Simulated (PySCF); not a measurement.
## Geometry relaxation of SiF2

System: SiF2.
Method: RKS PBE0-D4/def2-TZVP, density fitting (PySCF 2.14.0).

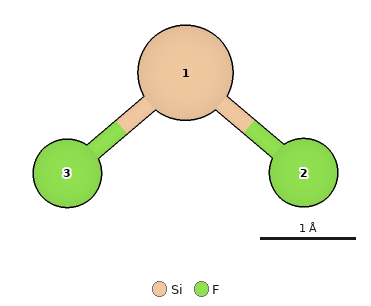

Fig. 1: The starting structure (ball-and-stick view, seen on its broad side; atoms are numbered from 1 in the order of the input). Bond lengths as drawn: F–Si 1.63 Å.

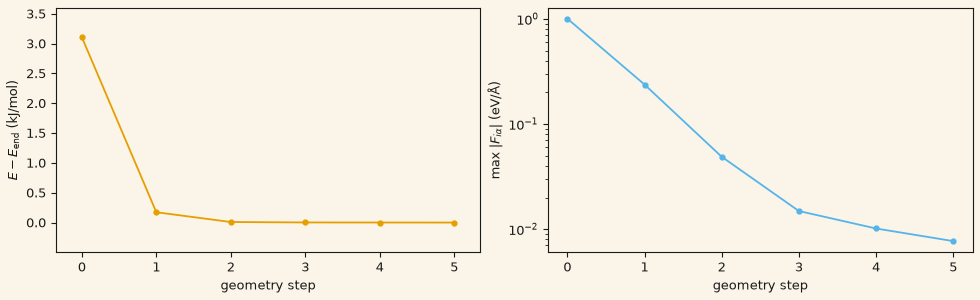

Fig. 2: Progress of the relaxation, step by step (the first geometry is step 0 here and step 1 in the log).

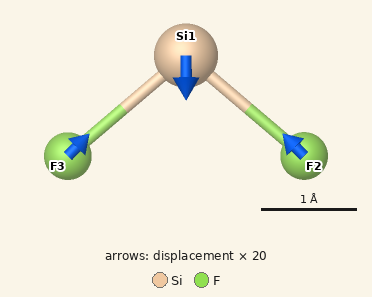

Fig. 3: The starting structure with the displacements as blue arrows, magnified 20 times (ball-and-stick view, seen on its broad side). The two geometries are laid on each other by the best rigid fit. The largest move after the best rigid fit is that of Si1, 0.024 Å. Largest moves by element: Si 0.024 Å, F 0.017 Å. Among the contacts that change: Si1–F2 1.633 → 1.601 Å. After 5 geometry steps the energy has fallen by 3.11 kJ/mol. Largest force component: 1 eV/Å at the start, 0.0077 eV/Å at the end. (Atoms are counted from 1 in the order of the input.)

The input that produced these results follows, with the program's output.

**Input**
```python
import json, numpy as np
from pyscf import gto, scf, dft, mp, cc
EV, BOHR = 27.211386245988, 0.529177210903
mol = gto.M(atom="""
Si -0.779589 1.260116 -0.259262
F -1.619852 -0.140346 -0.240276
F -0.497053 1.417047 1.341844
""", basis="def2-tzvp", charge=0, spin=0, max_memory=8670, verbose=0)
def mean_field(mol, dm=None):
    mf = dft.RKS(mol, xc="pbe0").density_fit()
    mf.conv_tol = 1e-9; mf.grids.level = 4
    mf.kernel(dm0=dm)
    if not mf.converged: mf = mf.newton().run(mf.mo_coeff, mf.mo_occ)
    assert mf.converged
    return mf
def d4(mol):
    from pyscf.dispersion.dftd4 import DFTD4Dispersion
    real = gto.M(atom=[(mol.atom_pure_symbol(i), mol.atom_coord(i)) for i in range(3)], unit='B', charge=mol.charge, spin=None, basis='def2-svp', verbose=0)
    r = DFTD4Dispersion(real, xc="pbe0", atm=True).get_dispersion(grad=True); return r["energy"], r["gradient"]
def energy_and_gradient(mol, dm=None):
    mf = mean_field(mol, dm); e, g = d4(mol)
    return mf, (mf.e_tot + e) * EV, (mf.nuc_grad_method().kernel()[:3] + g) * EV / BOHR
out = {}
# rational-function steps on a BFGS-updated Hessian; the first Hessian (eV/A^2) comes from GFN2-xTB
H = np.load("h0.npy"); x = mol.atom_coords(unit="A").ravel(); dm = old = None; trust = 0.2; steps = []
for it in range(90):
    mol.set_geom_(x.reshape(-1, 3), unit="A"); mf, e, g = energy_and_gradient(mol, dm); g = g.ravel(); dm = mf.make_rdm1()
    print(f"relax step {it + 1}: E = {e:.6f} eV, largest force component {abs(g).max():.4f} eV/A", flush=True); steps.append([e, x.reshape(-1, 3).tolist(), (-g).reshape(-1, 3).tolist()])
    if abs(g).max() < 0.008: out['converged'] = True; break
    if old is not None:
        s, z = x - old[0], g - old[1]
        if s @ z > 1e-8: H = H + np.outer(z, z) / (s @ z) - np.outer(H @ s, H @ s) / (s @ H @ s)
        trust = max(0.03, trust / 2) if e > old[2] + 1e-4 else min(0.35, trust * 1.3)
    w, V = np.linalg.eigh(H); w = np.maximum(abs(w), 0.08); f = V.T @ g; M = np.diag(np.append(w, 0.0)); M[-1, :-1] = M[:-1, -1] = f
    dx = V @ (-f / (w - np.linalg.eigvalsh(M)[0])); big = np.linalg.norm(dx.reshape(-1, 3), axis=1).max(); dx *= min(1, trust / big)
    old = (x, g, e); x = x + dx
out.update(energy=e, forces=steps[-1][2], positions=steps[-1][1], steps=steps)
out['s2'] = mf.spin_square()[0]; out['nelec'] = mol.nelec
print(f"Total energy {out['energy']:.6f} eV, <S^2> {out['s2']:.4f}")
json.dump(out, open("out.json", "w"), default=float)
```

Run as:
```bash
OMP_NUM_THREADS=4 python run.py
```

**Log**
```
relax step 1: E = -13308.003102 eV, largest force component 1.0085 eV/A
relax step 2: E = -13308.033509 eV, largest force component 0.2380 eV/A
relax step 3: E = -13308.035208 eV, largest force component 0.0489 eV/A
relax step 4: E = -13308.035286 eV, largest force component 0.0149 eV/A
relax step 5: E = -13308.035295 eV, largest force component 0.0102 eV/A
relax step 6: E = -13308.035304 eV, largest force component 0.0077 eV/A
Total energy -13308.035304 eV, <S^2> 0.0000
```

**Trajectory as extended XYZ (Å, eV, eV/Å), 6 frames, from step=1 to step=6**
```
3
Properties=species:S:1:pos:R:3:forces:R:3 step=1 energy=-13308.00310
Si   -0.7796    1.2601   -0.2593   -0.3461  -0.7722   1.0085
F    -1.6199   -0.1403   -0.2403    0.4764   0.8064  -0.0731
F    -0.4971    1.4170    1.3418   -0.1318  -0.0356  -0.9336
3
Properties=species:S:1:pos:R:3:forces:R:3 step=2 energy=-13308.03351
Si   -0.7900    1.2384   -0.2369    0.0812   0.1788  -0.2320
F    -1.6121   -0.1274   -0.2311   -0.1296  -0.2139  -0.0053
F    -0.5043    1.4168    1.3213    0.0465   0.0336   0.2380
3
Properties=species:S:1:pos:R:3:forces:R:3 step=3 energy=-13308.03521
Si   -0.7918    1.2230   -0.2434   -0.0004  -0.0062   0.0352
F    -1.6243   -0.1457   -0.2157    0.0154   0.0232   0.0149
F    -0.5109    1.4345    1.3206   -0.0171  -0.0182  -0.0489
3
Properties=species:S:1:pos:R:3:forces:R:3 step=4 energy=-13308.03529
Si   -0.8012    1.2200   -0.2399   -0.0083  -0.0149   0.0075
F    -1.6301   -0.1503   -0.2078    0.0048   0.0088  -0.0038
F    -0.5192    1.4281    1.3227    0.0016   0.0050  -0.0021
3
Properties=species:S:1:pos:R:3:forces:R:3 step=5 energy=-13308.03529
Si   -0.8100    1.2105   -0.2377    0.0000  -0.0015   0.0102
F    -1.6355   -0.1610   -0.1919   -0.0014  -0.0022  -0.0014
F    -0.5275    1.4350    1.3228   -0.0001   0.0028  -0.0066
3
Properties=species:S:1:pos:R:3:forces:R:3 step=6 energy=-13308.03530
Si   -0.8189    1.2006   -0.2330    0.0027   0.0037   0.0057
F    -1.6399   -0.1729   -0.1706   -0.0003  -0.0015   0.0045
F    -0.5342    1.4454    1.3240   -0.0031  -0.0025  -0.0077
```

**Key numbers**

| quantity | value |
| --- | --- |
| outcome | converged |
| total energy | −13308.0353 eV |
| largest force (length of the vector) at the end | 0.009 eV/Å |
| hardware | 4 threads of Arm Neoverse V1, 23 GiB of memory available, shared host |
| wall time | 12 s (CPU time 41 s) |
| peak memory | 0.95 GiB |
